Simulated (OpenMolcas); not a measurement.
## Run report: C3H2O, single-point calculation (part 1 of 2)

The run: single-point calculation of C3H2O (2-cyclopropen-1-one), SMILES O=c1cc1. Method and program: CASPT2/ANO-S-VDZP (OpenMolcas 26.06).

The geometry comes from this level: GFN2-xTB.

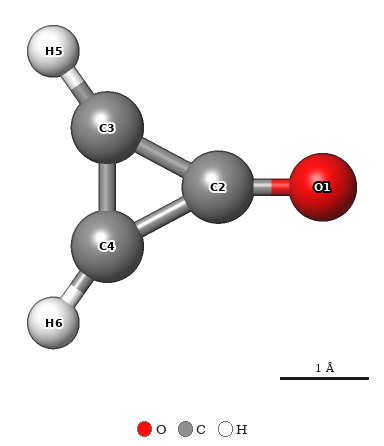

Fig. 1: The input geometry (ball-and-stick view, seen on its broad side; atoms are numbered from 1 in the order of the input). Bond lengths as drawn: C–C 1.35 to 1.43 Å, C–H 1.07 Å and C–O 1.19 Å.

## Input file
```
* C3H2O CASPT2
>>> EXPORT MOLCAS_PRINT=2
&GATEWAY
Coord
6
angstrom
O       -0.019610      -1.852770       0.848070
C       -0.007630      -0.771420       0.353250
C        0.593690       0.234860      -0.467590
C       -0.585820       0.517640       0.123230
H        1.362040       0.611780      -1.105630
H       -1.342660       1.259910       0.248680
Basis = ANO-S-VDZP
Group = NoSym
RICD
&SEWARD
&RASSCF
FileOrb = $CurrDir/step2.RasOrb
Spin = 1
Nactel = 4 0 0
Inactive = 12
Ras2 = 4
OrbListing = Nothing
OrbAppear = Compact
&CASPT2
Imaginary = 0.2
```

Command:
```bash
export MOLCAS_MEM=1860
pymolcas step3.input > step3.log
```

## What the program printed
```
--- Start Module: gateway ---

                                              &GATEWAY

                       available to each process: 1.9 GB of memory, 1 thread

++    Symmetry information:
      ---------------------

                    Character Table for C1

                             E
                    a        1  x, y, xy, Rz, z, xz, Ry, yz, Rx, I
--

++    Basis set information:
      ----------------------

      Basis set label: O.ANO-S...3S2P1D.

      Electronic valence basis set:
      ------------------
      Associated Effective Charge   8.000000 au
      Associated Actual Charge      8.000000 au
      Nuclear Model: Point charge

      Shell  nPrim  nBasis  Cartesian Spherical Contaminant
         s      10       3        X
         p       6       2        X
         d       3       1                 X

      Basis set label: C.ANO-S...3S2P1D.

      Electronic valence basis set:
      ------------------
      Associated Effective Charge   6.000000 au
      Associated Actual Charge      6.000000 au
      Nuclear Model: Point charge

      Shell  nPrim  nBasis  Cartesian Spherical Contaminant
         s      10       3        X
         p       6       2        X
         d       3       1                 X

      Basis set label: H.ANO-S...2S1P.

      Electronic valence basis set:
      ------------------
      Associated Effective Charge   1.000000 au
      Associated Actual Charge      1.000000 au
      Nuclear Model: Point charge

      Shell  nPrim  nBasis  Cartesian Spherical Contaminant
         s       7       2        X
         p       3       1        X
--

++    Molecular structure info:
      -------------------------

                    ************************************************
                    **** Cartesian Coordinates / bohr, angstrom ****
                    ************************************************

     Center  Label                x              y              z                     x              y              z
        1      O1              -0.037058      -3.501228       1.602620             -0.019610      -1.852770       0.848070
        2      C2              -0.014419      -1.457773       0.667546             -0.007630      -0.771420       0.353250
        3      C3               1.121912       0.443821      -0.883617              0.593690       0.234860      -0.467590
        4      C4              -1.107039       0.978198       0.232871             -0.585820       0.517640       0.123230
        5      H5               2.573883       1.156097      -2.089338              1.362040       0.611780      -1.105630
        6      H6              -2.537260       2.380885       0.469937             -1.342660       1.259910       0.248680

                    ***************************************
                    *    InterNuclear Distances / bohr    *
                    ***************************************

               1 O1            2 C2            3 C3            4 C4            5 H5            6 H6
    1 O1       0.000000
    2 C2       2.247351        0.000000
    3 C3       4.804997        2.704332        0.000000
    4 C4       4.804823        2.704942        2.549574        0.000000
    5 H5       6.491397        4.596958        2.017255        4.355857        0.000000
    6 H6       6.491012        4.597724        4.355899        2.017241        5.845834        0.000000

                    *******************************************
                    *    InterNuclear Distances / angstrom    *
                    *******************************************

               1 O1            2 C2            3 C3            4 C4            5 H5            6 H6
    1 O1       0.000000
    2 C2       1.189247        0.000000
    3 C3       2.542695        1.431071        0.000000
    4 C4       2.542603        1.431394        1.349176        0.000000
    5 H5       3.435099        2.432605        1.067486        2.305020        0.000000
    6 H6       3.434895        2.433011        2.305043        1.067478        3.093482        0.000000

                    **************************************
                    *    Valence Bond Angles / degree    *
                    **************************************
                          Atom centers                 Phi
                      1 O1       2 C2       3 C3       151.92
                      1 O1       2 C2       4 C4       151.84
                      3 C3       2 C2       4 C4        56.24
                      2 C2       3 C3       4 C4        61.89
                      2 C2       3 C3       5 H5       153.32
                      4 C4       3 C3       5 H5       144.79
                      2 C2       4 C4       3 C3        61.87
                      2 C2       4 C4       6 H6       153.34
                      3 C3       4 C4       6 H6       144.79

           ***************************************************************
           *              Valence Dihedral Angles / degree               *
           ***************************************************************
                    Atom centers                       Phi1     Phi2     Theta
           1 O1       2 C2       3 C3       4 C4        151.92    61.89   179.93
           1 O1       2 C2       3 C3       5 H5        151.92   153.32    -0.10
           4 C4       2 C2       3 C3       5 H5         56.24   153.32   179.97
           1 O1       2 C2       4 C4       3 C3        151.84    61.87  -179.93
           1 O1       2 C2       4 C4       6 H6        151.84   153.34     0.04
           3 C3       2 C2       4 C4       6 H6         56.24   153.34   179.97
           2 C2       3 C3       4 C4       6 H6         61.89   144.79  -179.97
           5 H5       3 C3       4 C4       6 H6        144.79   144.79     0.05
           2 C2       4 C4       3 C3       5 H5         61.87   144.79  -179.98
--

            Nuclear Potential Energy             96.02873265 au

--- Stop Module: gateway /rc=_RC_ALL_IS_WELL_ ---

--- Start Module: seward ---

                                              &SEWARD

                       available to each process: 1.9 GB of memory, 1 thread

               SEWARD will generate:
                  Multipole Moment integrals up to order  2
                  Kinetic Energy integrals
                  Nuclear Attraction integrals (point charge)
                  One-Electron Hamiltonian integrals
                  Velocity integrals
                  Orbital angular momentum around ( -0.0102  -0.9788   0.4481 )
                  Velocity quadrupole around ( -0.0102  -0.9788   0.4481 )
                  RI decomposed two-electron repulsion integrals stored Cholesky style
                   - acCD auxiliary basis
                   - CD Threshold:   1.00E-04

                   Integrals are discarded if absolute value <: 1.00E-14
                   Integral cutoff threshold is set to       <: 1.00E-16

            Nuclear Potential Energy             96.02873265 au

      Basis set specifications :
      Symmetry species         a
      Basis functions           66

--- Stop Module: seward /rc=_RC_ALL_IS_WELL_ ---

--- Start Module: rasscf ---

                                              &RASSCF

                       available to each process: 1.9 GB of memory, 1 thread

      Header of the ONEINT file:
      --------------------------

      OrdInt status: non-squared

      Cartesian coordinates in angstrom:
      -----------------------------------------------------
      No.  Label        X            Y            Z
      -----------------------------------------------------
       1   O1        -0.01961000  -1.85277000   0.84807000
       2   C2        -0.00763000  -0.77142000   0.35325000
       3   C3         0.59369000   0.23486000  -0.46759000
       4   C4        -0.58582000   0.51764000   0.12323000
       5   H5         1.36204000   0.61178000  -1.10563000
       6   H6        -1.34266000   1.25991000   0.24868000
      -----------------------------------------------------
      Nuclear repulsion energy =   96.02873265

++    Wave function specifications:
      -----------------------------

      Number of closed shell electrons          24
      Number of electrons in active shells       4
      Max number of holes in RAS1 space          0
      Max nr of electrons in RAS3 space          0
      Number of inactive orbitals               12
      Number of active orbitals                  4
      Number of secondary orbitals              50
      Spin quantum number                      0.0
      State symmetry                             1
--

++    Orbital specifications:
      -----------------------

      Symmetry species                           1
                                                 a
      Frozen orbitals                            0
      Inactive orbitals                         12
      Active orbitals                            4
      RAS1 orbitals                              0
      RAS2 orbitals                              4
      RAS3 orbitals                              0
      Secondary orbitals                        50
      Deleted orbitals                           0
      Number of basis functions                 66
--

++    CI expansion specifications:
      ----------------------------

      Number of CSFs                            20
      Number of spin combinations               21
      Number of determinants                    36
      Number of root(s) required                 1
      Root chosen for geometry opt.              1
      CI root used                               1

      highest root included in the CI            1
      max. size of the explicit Hamiltonian     20
--

++    Optimization specifications:
      ----------------------------

      RASSCF algorithm: LK RI/DF
      Maximum number of macro iterations       200
      Maximum number of SX iterations          100
      Threshold for RASSCF energy            1.000E-08
      Threshold for max MO rotation          1.000E-01
      Threshold for max BLB element          1.000E-04
      Level shift parameter                  5.000E-01
      Make Quasi-Newton update
--

      The MO-coefficients are taken from the file:
      step2.RasOrb
      Title: RASSCF average (pseudo-natural) orbitals

      Total molecular charge    0.00

      ************************************************************************************************************************
      *                                            Wave function control section                                             *
      ************************************************************************************************************************

                                         RASSCF iterations: Energy and convergence statistics
                                         ----------------------------------------------------
```

Time and hardware: the OpenMolcas run behind this (6 atoms in its input) took 3.3 s on one thread of Arm Neoverse V1. The host was shared with other jobs.
